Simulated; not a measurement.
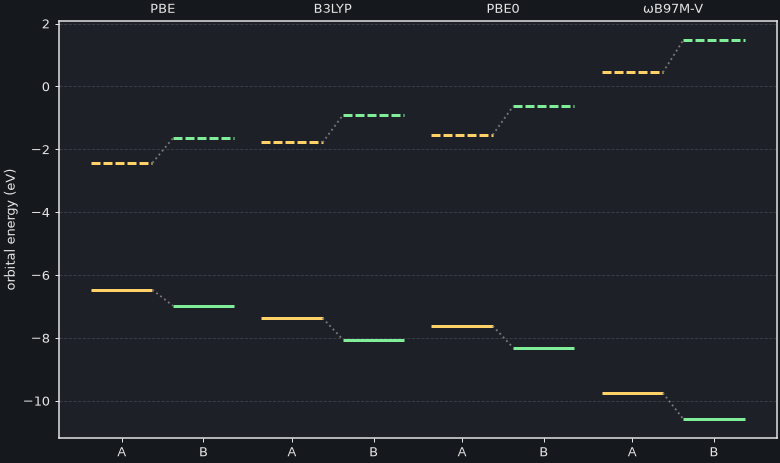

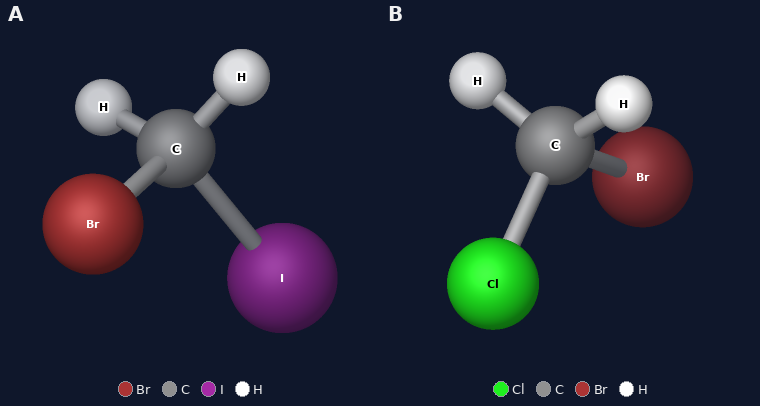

One change: A, CH₂BrI (SMILES BrCI), becomes B, CH₂BrCl (SMILES ClCBr). I on C is replaced by Cl. HOMO (solid) and LUMO (dashed) computed in def2-TZVPP at PBE0-D4/def2-TZVP geometries, both minima by their frequencies, gas phase. Empty levels above zero depend strongly on the basis.

**What does the change do to HOMO and LUMO?**

PBE: the HOMO falls by 0.51 eV, the LUMO rises by 0.78 eV, and the separation goes from 4.04 to 5.32 eV. B3LYP: the HOMO falls by 0.69 eV, the LUMO rises by 0.88 eV, and the separation goes from 5.58 to 7.15 eV. PBE0: the HOMO falls by 0.70 eV, the LUMO rises by 0.91 eV, and the separation goes from 6.08 to 7.68 eV. ωB97M-V: the HOMO falls by 0.83 eV, the LUMO rises by 1.03 eV, and the separation goes from 10.20 to 12.05 eV.

**Do the functionals agree on the effect?**

They agree on the direction for both levels; the HOMO shift lies between −0.83 and −0.51 eV and the LUMO shift between 0.78 and 1.03 eV, while the separations themselves differ by up to 6.7 eV between functionals.

Known limits of this run: core potentials past krypton; spin-orbit coupling is left out, and with I it can shift these values.
